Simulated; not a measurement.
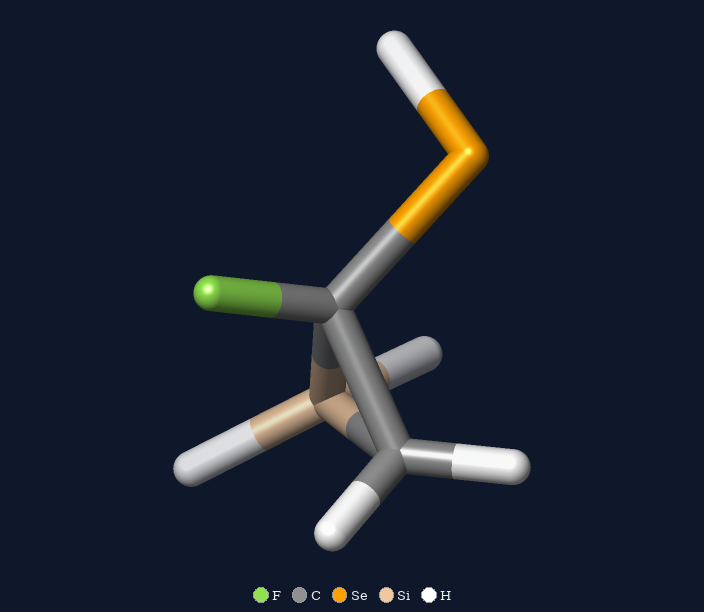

Simulated data, not a measurement (program: the program).

The picture shows a molecular structure as a stick model. Every bond is drawn as one stick, whatever its order.

Q: Which formula does it have?

A: C2H5FSeSi, 10 atoms: 2 carbon, 5 hydrogen, 1 fluorine, 1 selenium and 1 silicon.

Q: How many atoms are distinct by symmetry?

A: 10: 1 F, 1 C, 1 Se, 1 C, 1 Si, 1 H, 1 H, 1 H, 1 H, 1 H.

Q: Name some functional groups or characteristic bonds that it holds.

A: Among them: C–F bond, Si–H bond.

Q: Count the bonded pairs by element.

A: 2 C–Si, 2 C–H, 2 Si–H, 1 C–F, 1 C–Se, 1 C–C, 1 Se–H.

Q: Which point group does it belong to?

A: C1.

Time and hardware: a run of the calculation behind this (10 atoms in its input) took 12 s of wall time on 4 threads of Arm Neoverse V1. The host was shared with other jobs. The program was a development build.
